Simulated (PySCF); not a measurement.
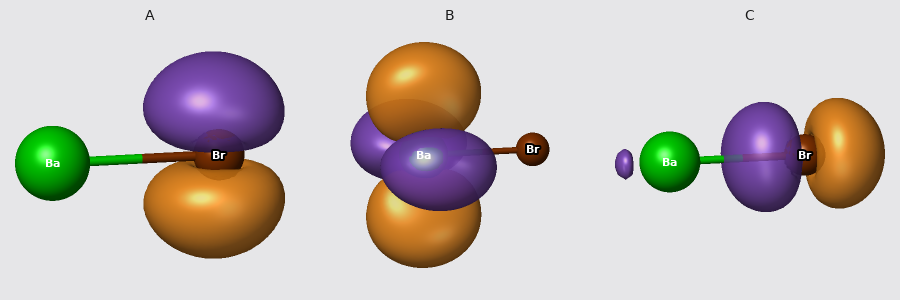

Figure 1: BaBr (doublet). Three frontier β-spin orbitals, each drawn at the value that holds 80 % of its norm (orange and purple are the two phases), in no order; of a degenerate pair one member is drawn.

Theory: PBE0/x2c-TZVPall, spin-free X2C-1e, Gaussian nucleus, at a bond length of 2.846 Å (PySCF 2.14.0).

Question: Name the orbitals and rank them from lowest to highest energy.

Answer: Orbital C: σ, occupied in this spin, −7.65 eV; mainly on Br (90 %).
Orbital A: π, occupied in this spin, −7.31 eV; mainly on Br (95 %).
Orbital B: δ, empty in this spin, −0.81 eV; almost wholly on Ba.
